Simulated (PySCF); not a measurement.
```xyz
6
charge 0, multiplicity 1
O     1.1326   -0.0071    0.9677
Al    0.1472    0.6209   -0.2854
Mg   -1.8133   -1.0928   -1.0952
H    -3.0436   -2.1747   -1.6000
H     0.5416    2.1023   -0.7684
H     1.8572    0.4964    1.3387
```

Work out the structure from the coordinates.

It has 6 atoms: 1 aluminium, 3 hydrogen, 1 magnesium and 1 oxygen (AlH₃MgO). This geometry has Cs symmetry. All atoms lie on one plane. Coordination: 1 O bent; 1 Al trigonal planar; 1 Mg linear.

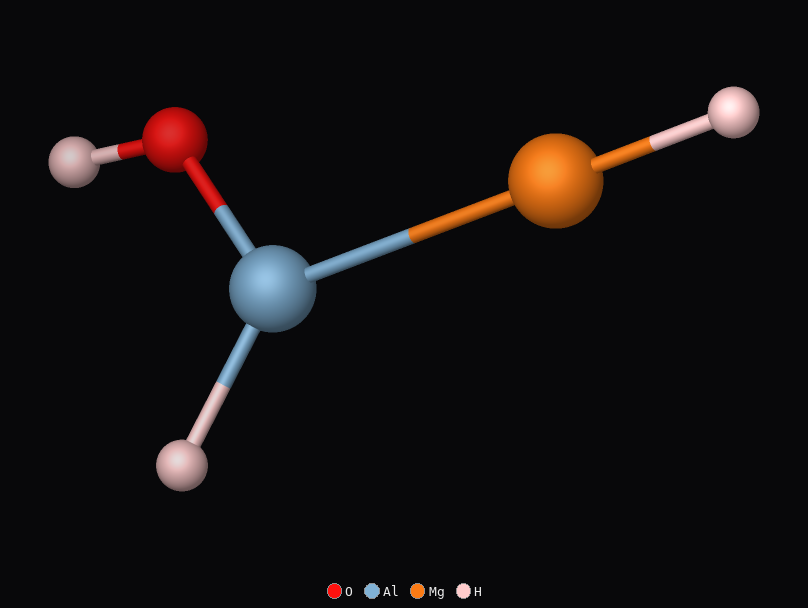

(Drawn from a calculation with PySCF.)

Timing: the B3LYP-D4/def2-TZVPP run behind this (6 atoms in its input) needed 6.3 s (wall time) on 2 threads of virtual AMD Turin. The host was shared with other jobs, which can slow a run.
